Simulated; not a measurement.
**Single-point calculation, with input and output: Ga₂SbP**

The run: single-point calculation of Ga₂SbP (4 atoms in the cell). Method and program: DFT, PBEsol, plane waves, PAW.

The structure was built on a prototype by a generator; it need not be a known phase. The run did not end well. The geometry comes from this level: r2SCAN. It belongs to a series of runs on one base structure; here: drawn settings. Figures and captions count atoms from 1; the log counts them from 0 in places.

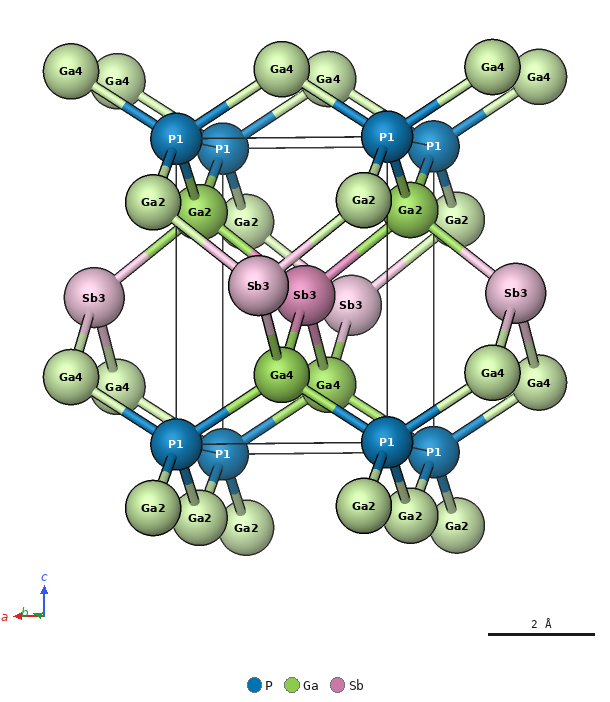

**Figure 1.** The structure (ball-and-stick view of the cell of the calculation, seen at an oblique angle; neighbours outside the cell are drawn fainter; atoms are numbered from 1 in the order of the input). An atom can appear more than once, as a periodic image. Near neighbours in the periodic cell (some may lie outside the picture): P has 4 Ga at 2.42 Å; Ga has 2 P at 2.42 Å and 2 Sb at 2.60 Å; Sb has 4 Ga at 2.60 Å.

### Outcome

| quantity | value |
| --- | --- |
| outcome | stopped at the time limit |
| space group (tolerance 0.01 Å) | P-4m2 (115) |
| hardware | 4 threads of Arm Neoverse V1, 24 GiB of memory available, shared host |
| wall time | 2.1 min (CPU time 7.7 min) |
| peak memory | 1 GiB |

Settings chosen away from the usual ones: drawn settings. The run was cut off by its time limit, so the output is incomplete.

### Input file
```yaml
crystal:
  lattice:
    - [4.0926218737, 0.0, 0.0]
    - [0.0, 4.0926218737, 0.0]
    - [0.0, 0.0, 5.8034925878]
  atoms:
    - { symbol: P, position: [0.0, 0.0, 0.0] }
    - { symbol: Ga, position: [0.0, 0.5, 0.7759653733] }
    - { symbol: Sb, position: [0.5, 0.5, 0.5] }
    - { symbol: Ga, position: [0.5, 0.0, 0.2240346267] }
kpoints:
  mp_grid: { grid: [4, 4, 4] }
hamiltonian:
  xc: pbesol
scf:
  occupations: { method: fermi_dirac, width: 0.02 }
output:
  optics:
    e_range: [2, 15]
    de: 0.05
    sigma: 0.05
    scissors: 0
    scheme: gaussian
    drude_damping: 0.02
    bands: auto
```

Run as:
```bash
dft run input.yaml --threads 4 --pin off --max-ram 3686MiB --backend cpu --events-out ev --progress --plain --runs-dir out
```

### The program's output
```
Engine: dft, aarch64-unknown-linux-gnu
Pseudopotentials: kind: paw
Pseudopotential: P, paw, valence charge 5, recommended cutoff 420 eV (normal), P.paw
Pseudopotential: Ga, paw, valence charge 13, recommended cutoff 420 eV (normal), Ga.paw
Pseudopotential: Sb, paw, valence charge 15, recommended cutoff 420 eV (normal), Sb.paw
Functional definition: PBEsol
  exchange = pbesol_x
  correlation = pbesol_c
Crystal: 4 atoms, lattice volume = 97.206 Å³
Basis set: ecut = 420 eV, 1891 PW (Γ)
Bands: 28, of which v1, the nominal top of the filled ones, is band 23 counted from 1 (22 counted from 0)
Symmetry: 8 space group operations
Space group: P-4m2 (ITA 115), of the structure as read, at distance tolerance 4.6e-5 Å
k-points: 18 of 64 (time reversal used)
Non-local potential: P, projectors of the file, l = 0: 2, l = 1: 2, l = 2: 2
Non-local potential: Ga, projectors of the file, l = 0: 2, l = 1: 2, l = 2: 3, l = 3: 1
Non-local potential: Sb, projectors of the file, l = 0: 2, l = 1: 2, l = 2: 2, l = 3: 2
PAW form: soft (Blöchl's): semilocal exchange-correlation on the pseudo side does not see the compensation charge
PAW frozen core: P, regenerated for the run's functional, and the local potential with it (the file was generated under x = pbe(κ = 0.804, μ = 0.2195149727645171), c = pbe(β = 0.06672455060314922))
PAW frozen core: Ga, regenerated for the run's functional, and the local potential with it (the file was generated under x = pbe(κ = 0.804, μ = 0.2195149727645171), c = pbe(β = 0.06672455060314922))
PAW frozen core: Sb, regenerated for the run's functional, and the local potential with it (the file was generated under x = pbe(κ = 0.804, μ = 0.2195149727645171), c = pbe(β = 0.06672455060314922))
PAW one-centre angular grid: P, 110 points (default); XC on 64 Gauss nodes
PAW one-centre angular grid: Ga, 590 points (default); XC on 64 Gauss nodes
PAW one-centre angular grid: Sb, 590 points (default); XC on 64 Gauss nodes
Initial density: superposition of atomic densities (neutral atoms: chi_scale 0, normalization atom), corrected by the library's trained network
Initial wavefunctions: pseudopotential atomic-orbital guess
Functional: x = pbesol(κ = 0.804, μ = 0.12345679012345678), c = pbesol(β = 0.046)
SCF iter   1: F=—  HF=-14635.186085 eV  |F-HF|=—  |Δ(HF+E_count)|=         —  Δρ=3.67e-3  dr2=2.92e-2  ethr=1.77e-3  ⟨swp⟩=7.3  Hψ=2442  notcnv=0
preconditioner: auto → Resta (q_TF=auto, 2.408 Å⁻¹)  ε∞=3.7  [insulator: Δε(μ)=0.107 eV  Ē_g=13.774 eV  σ=0.020 eV  W_gap=0.86  n_scr=20 (ndim 8)  ℏωp=22.6 eV  f_vac=0.039  D(μ)=0.26/eV (n_scr^D=0)  ε∞_Penn≈3.7]
SCF iter   2: F=—  HF=-14635.174797 eV  |F-HF|=—  |Δ(HF+E_count)|=   1.13e-2  Δρ=1.66e-3  dr2=3.61e-3  ethr=6.35e-5  ⟨swp⟩=3.1  Hψ=863  notcnv=0  defer=16
SCF iter   3: F=—  HF=-14635.173888 eV  |F-HF|=—  |Δ(HF+E_count)|=   9.09e-4  Δρ=5.09e-4  dr2=3.02e-4  ethr=7.84e-6  ⟨swp⟩=2.0  Hψ=974  notcnv=0  defer=16
SCF iter   4: F=—  HF=-14635.173873 eV  |F-HF|=—  |Δ(HF+E_count)|=   1.55e-5  Δρ=2.57e-4  dr2=8.87e-5  ethr=6.56e-7  ⟨swp⟩=2.0  Hψ=803  notcnv=0  defer=16
SCF iter   5: F=—  HF=-14635.173869 eV  |F-HF|=—  |Δ(HF+E_count)|=   3.58e-6  Δρ=1.02e-4  dr2=1.32e-5  ethr=1.93e-7  ⟨swp⟩=2.0  Hψ=812  notcnv=0  defer=16
SCF iter   6: F=—  HF=-14635.173874 eV  |F-HF|=—  |Δ(HF+E_count)|=   5.07e-6  Δρ=3.33e-5  dr2=1.21e-6  ethr=2.87e-8  ⟨swp⟩=2.0  Hψ=813  notcnv=0  defer=16
SCF iter   7: F=—  HF=-14635.173878 eV  |F-HF|=—  |Δ(HF+E_count)|=   3.48e-6  Δρ=7.49e-6  dr2=5.71e-8  ethr=2.64e-9  ⟨swp⟩=2.0  Hψ=830  notcnv=0  defer=16
SCF iter   8: F=—  HF=-14635.173878 eV  |F-HF|=—  |Δ(HF+E_count)|=   7.20e-8  Δρ=1.15e-6  dr2=1.61e-9  ethr=1.24e-10  ⟨swp⟩=2.8  Hψ=973  notcnv=0  defer=16
SCF iter   9: F=—  HF=-14635.173878 eV  |F-HF|=—  |Δ(HF+E_count)|=   1.90e-9  Δρ=3.56e-7  dr2=1.23e-10  ethr=3.51e-12  ⟨swp⟩=2.7  Hψ=915  notcnv=0  defer=16
SCF iter  10: F=-14635.173878 eV  HF=-14635.173878 eV  |F-HF|=3.64e-12  |Δ(HF+E_count)|=  9.46e-11  Δρ=7.19e-8  dr2=6.43e-12  ethr=1.00e-12  ⟨swp⟩=6.9  Hψ=1868  notcnv=0
SCF 1 converged in 10 iterations: F = -14635.173878 eV  dr2 = 6.43e-12
  greatest PAW one-centre occupation: 0.996 electrons in one spin orbital (limit 2), on the Sb atom at site 2 (counted from 0), in its partial waves of l = 2
```

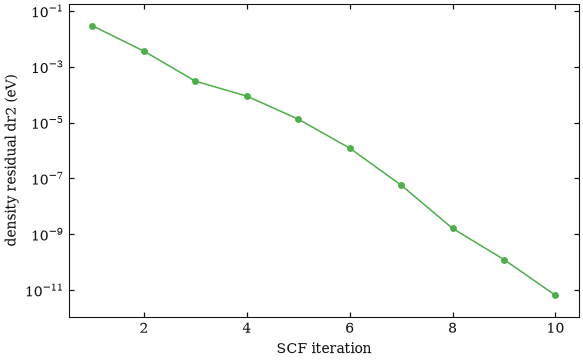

**Figure 2.** Convergence of the self-consistent field: density residual dr2 against the SCF iteration. The run ended after 10 iterations.

```
NSCF: frozen V_eff on 18 k-points
Optics k sum: 0 of 18 k-points
Optics k sum: 1 of 18 k-points
Optics k sum: 2 of 18 k-points
Optics k sum: 3 of 18 k-points
Optics k sum: 4 of 18 k-points
Optics k sum: 5 of 18 k-points
Optics k sum: 6 of 18 k-points
Optics k sum: 7 of 18 k-points
Optics k sum: 8 of 18 k-points
Optics k sum: 9 of 18 k-points
Optics k sum: 10 of 18 k-points
Optics k sum: 11 of 18 k-points
Optics k sum: 12 of 18 k-points
Optics k sum: 13 of 18 k-points
Optics k sum: 14 of 18 k-points
Optics k sum: 15 of 18 k-points
Optics k sum: 16 of 18 k-points
Optics k sum: 17 of 18 k-points
Optics k sum: 18 of 18 k-points
Optics k sum: 0 of 18 k-points
Optics k sum: 1 of 18 k-points
Optics k sum: 2 of 18 k-points
Optics k sum: 3 of 18 k-points
Optics k sum: 4 of 18 k-points
Optics k sum: 5 of 18 k-points
Optics k sum: 6 of 18 k-points
Optics k sum: 7 of 18 k-points
Optics k sum: 8 of 18 k-points
Optics k sum: 9 of 18 k-points
Optics k sum: 10 of 18 k-points
Optics k sum: 11 of 18 k-points
Optics k sum: 12 of 18 k-points
Optics k sum: 13 of 18 k-points
Optics k sum: 14 of 18 k-points
Optics k sum: 15 of 18 k-points
Optics k sum: 16 of 18 k-points
Optics k sum: 17 of 18 k-points
Optics k sum: 18 of 18 k-points
Optics k sum: 0 of 18 k-points
Optics k sum: 1 of 18 k-points
Optics k sum: 2 of 18 k-points
Optics k sum: 3 of 18 k-points
Optics k sum: 4 of 18 k-points
Optics k sum: 5 of 18 k-points
Optics k sum: 6 of 18 k-points
Optics k sum: 7 of 18 k-points
Optics k sum: 8 of 18 k-points
Optics k sum: 9 of 18 k-points
Optics k sum: 10 of 18 k-points
Optics k sum: 11 of 18 k-points
Optics k sum: 12 of 18 k-points
Optics k sum: 13 of 18 k-points
Optics k sum: 14 of 18 k-points
Optics k sum: 15 of 18 k-points
Optics k sum: 16 of 18 k-points
Optics k sum: 17 of 18 k-points
Optics k sum: 18 of 18 k-points
Optics k sum: 0 of 18 k-points
Optics k sum: 1 of 18 k-points
Optics k sum: 2 of 18 k-points
Optics k sum: 3 of 18 k-points
Optics k sum: 4 of 18 k-points
Optics k sum: 5 of 18 k-points
Optics k sum: 6 of 18 k-points
Optics k sum: 7 of 18 k-points
Optics k sum: 8 of 18 k-points
Optics k sum: 9 of 18 k-points
Optics k sum: 10 of 18 k-points
Optics k sum: 11 of 18 k-points
Optics k sum: 12 of 18 k-points
Optics k sum: 13 of 18 k-points
Optics k sum: 14 of 18 k-points
Optics k sum: 15 of 18 k-points
Optics k sum: 16 of 18 k-points
Optics k sum: 17 of 18 k-points
Optics k sum: 18 of 18 k-points
Optics k sum: 0 of 18 k-points
```
